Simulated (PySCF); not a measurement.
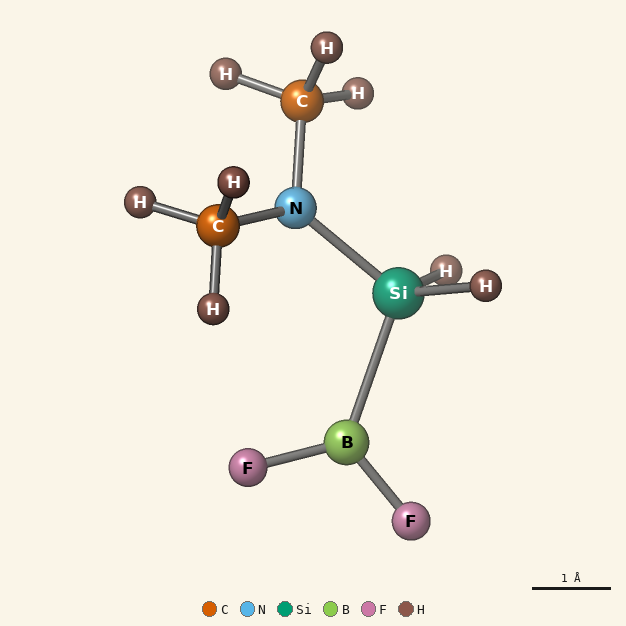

Atoms fade into the background with distance from the viewer. The computed structure is the end point of a PBE0-D3(BJ)/def2-SVP optimisation. No frequency run is at hand to confirm it as a minimum. Masses are those of the most abundant isotopes; constants are for the rigid equilibrium geometry.

Question: Classify the rotor and give the rotational constants (MHz).

Answer: An asymmetric top (C1): A = 3936, B = 1166, C = 956 MHz. Ray's parameter κ is −0.86, close to the prolate limit.

Time and hardware: the PBE0-D3(BJ)/def2-SVP geometry optimisation behind this took 4.8 min (wall time) on one thread of Arm Neoverse N1. Shared host.
